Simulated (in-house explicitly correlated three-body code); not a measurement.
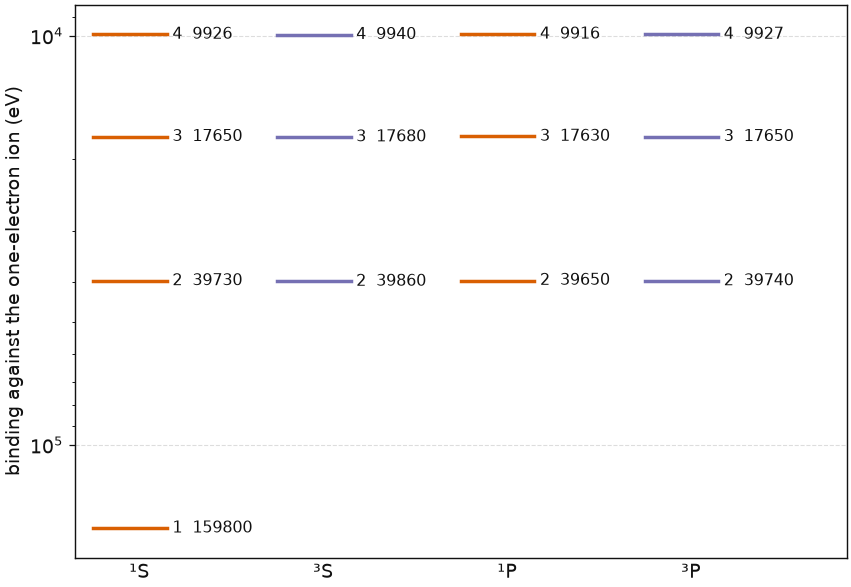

Two electrons around a point charge of unknown size. Computed variationally in 260 exponentially correlated functions with an in-house code, non-relativistic, converged to about 10⁻⁸ of the energy. The plot shows the bound S and P states that converged, by term and principal number n, on a logarithmic scale of binding.

### What is the nuclear charge?

Z = 109 (meitnerium). The outer electron of the excited states sees a charge of Z − 1, so they are bound by about 13.6 (Z − 1)²/n² eV. The ground state is bound by 159.8 keV. The n = 2 states drawn run, from the deepest, 2 ³S (39.86 keV), 2 ³P (39.74 keV), 2 ¹S (39.73 keV), 2 ¹P (39.65 keV). Exchange puts 2 ³S below 2 ¹S by 128.4 eV and 2 ³P below 2 ¹P by 99.0 eV. Quantum defects n − (Z − 1)/√(2 E(binding)): 2 ³S 0.005, 2 ³P 0.002, 2 ¹S 0.001, 2 ¹P −0.001.

Run time: the calculation behind this took 33 s of wall time on one thread of Arm Neoverse V2. The host was shared with other jobs.
